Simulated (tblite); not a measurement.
**Energy and gradient calculation, with input and output: C₃H₇NSi**

C₃H₇NSi, computed with GFN1-xTB, U-SCC (tblite 0.8.0).

A bond length was changed on purpose from its optimised value.

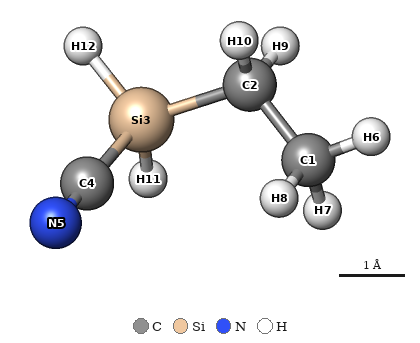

*The structure as given in the input (ball-and-stick view, seen at a tilt; atoms are numbered from 1 in the order of the input).*

Bond lengths as drawn: C–C 1.53 Å, C–H 1.09 to 1.26 Å, C–N 1.15 Å, C–Si 1.86 to 1.87 Å and H–Si 1.48 Å.

Key numbers:

| quantity | value |
| --- | --- |
| outcome | converged |
| total energy | −15.112044 hartree |
| basis functions | 39 |
| largest force | 3.342 eV/Å |
| HOMO | −12.13 eV |
| LUMO | −7.52 eV |
| dipole moment | 3.63 D |
| hardware | 1 thread of Intel Xeon @ 2.50GHz (Skylake/Cascade Lake), 189 GiB of memory available, shared host |
| peak memory | 0.067 GiB |

The input (xtb_job.py):
```python
import json
import numpy as np
from tblite.interface import Calculator
from tblite.interface import symbols_to_numbers

symbols = list(map(str, np.loadtxt("input.xyz", skiprows=2, usecols=0, dtype=str, ndmin=1)))
numbers = np.array(symbols_to_numbers(symbols))
positions = np.loadtxt("input.xyz", skiprows=2, usecols=(1, 2, 3), ndmin=2) / 0.5291772

calc = Calculator("GFN1-xTB", numbers, positions, charge=0, uhf=0)
calc.set("accuracy", 0.1)
calc.add("spin-polarization", 1.0)
sp = calc.singlepoint()

print(f"E(total): {sp.get('energy') * 27.211386:.8f} eV")
eps = np.atleast_2d(sp.get("orbital-energies")) * 27.211386
occ = np.atleast_2d(sp.get("orbital-occupations"))
filled = occ.sum(axis=0) if eps.shape[0] == 1 else occ[0]
homo = np.nonzero(filled > 0.5)[0].max()
print("  MO   occupation   energy/eV")
for i in range(max(0, homo - 4), min(eps.shape[1], homo + 5)):
    print(f"{i + 1:4d} {filled[i]:10.4f} {eps[0, i]:12.4f}")
mu = sp.get("dipole") * 2.541746
print(f"dipole: {np.linalg.norm(mu):.4f} D, components " + " ".join(f"{c:.4f}" for c in mu))
q = sp.get("charges")
g = sp.get("gradient")
print("atom     charge      dE/dx        dE/dy        dE/dz   (Eh/bohr)")
for i, s in enumerate(symbols):
    print(f"{s:<2}{i + 1:<3} {q[i]:9.4f} {g[i, 0]:12.7f} {g[i, 1]:12.7f} {g[i, 2]:12.7f}")
print(f"gradient norm {np.linalg.norm(g):.6f} Eh/bohr")
out = {k: np.asarray(sp.get(k)).tolist() for k in ("energy", "gradient", "charges", "dipole", "orbital-energies", "orbital-occupations")}
out.update(symbols=symbols, positions=(positions * 0.529177210903).tolist())
json.dump(out, open("results.json", "w"))
```

File input.xyz:
```
12

C     -0.861418     0.799958     0.972135
C      0.602482     0.480258     0.681835
Si     0.835782    -0.803842    -0.651165
C      0.026682    -0.182842    -2.202165
N     -0.489618     0.234158    -3.143865
H     -0.950818     1.549758     1.761135
H     -1.490600    -0.221500     1.346700
H     -1.366518     1.190558     0.085835
H      1.106482     0.110858     1.582135
H      1.144182     1.382058     0.378235
H      0.163482    -2.085342    -0.327165
H      2.259482    -1.043342    -0.987265
```

Command:
```bash
python xtb_job.py
```

Log:
```
------------------------------------------------------------
  cycle        total energy    energy error   density error
------------------------------------------------------------
      1     -14.99325492574  -1.5209166E+01   3.9059216E-01
      2     -15.07221517441  -7.8960249E-02   2.5944051E-01
      3     -15.09229612913  -2.0080955E-02   1.4295624E-01
      4     -15.11183478327  -1.9538654E-02   8.2160195E-03
      5     -15.11196449271  -1.2970944E-04   3.2083397E-03
      6     -15.11203595023  -7.1457517E-05   1.4444258E-03
      7     -15.11204431023  -8.3599987E-06   6.4324831E-05
      8     -15.11204431212  -1.8884005E-09   2.5047460E-05
      9     -15.11204431465  -2.5362841E-09   7.7752433E-06
     10     -15.11204431492  -2.6734170E-10   1.5216531E-06
------------------------------------------------------------

 total:                                   0.023 sec
E(total): -411.21967110 eV
  MO   occupation   energy/eV
  10     1.0000     -13.6511
  11     1.0000     -13.3584
  12     1.0000     -12.9357
  13     1.0000     -12.6336
  14     1.0000     -12.1269
  15     0.0000      -7.5205
  16     0.0000      -7.4582
  17     0.0000      -5.2171
  18     0.0000      -4.7887
dipole: 3.6325 D, components 1.2781 -0.0587 3.3998
atom     charge      dE/dx        dE/dy        dE/dz   (Eh/bohr)
C 1     -0.0466    0.0356106    0.0403466   -0.0209760
C 2     -0.1399   -0.0058072    0.0067198    0.0017015
Si3      0.2494   -0.0043937    0.0199613    0.0117381
C 4      0.1266   -0.0067471    0.0059564   -0.0116736
N 5     -0.2507    0.0072361   -0.0058603    0.0134017
H 6      0.0283    0.0006151    0.0030014   -0.0011325
H 7      0.0151   -0.0328954   -0.0524925    0.0196339
H 8      0.0346    0.0004772    0.0029463   -0.0008062
H 9      0.0534    0.0005940   -0.0042197   -0.0065323
H 10     0.0557    0.0009843   -0.0069602   -0.0041118
H 11    -0.0632   -0.0048122   -0.0078207    0.0018540
H 12    -0.0627    0.0091383   -0.0015784   -0.0030968
gradient norm 0.094924 Eh/bohr
```

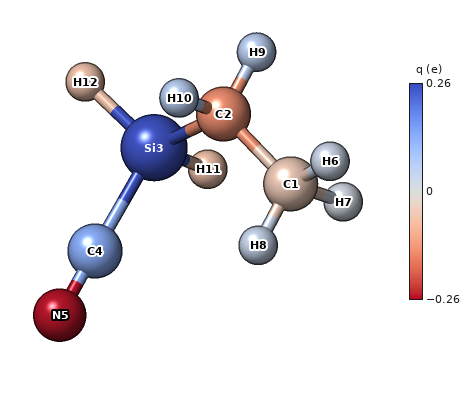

*Mulliken charges, as the colour of each atom (ball-and-stick view, seen at a tilt; atoms are numbered from 1 in the order of the input).*

By element: C −0.14 to +0.13, Si +0.25, N −0.25 and H −0.06 to +0.06 e.

Time and hardware: the tblite run behind this (12 atoms in its input) needed 0.37 s of wall time on one thread of Intel Xeon at 2.5 GHz (Skylake/Cascade Lake). The machine was shared with other jobs, which can slow a run.
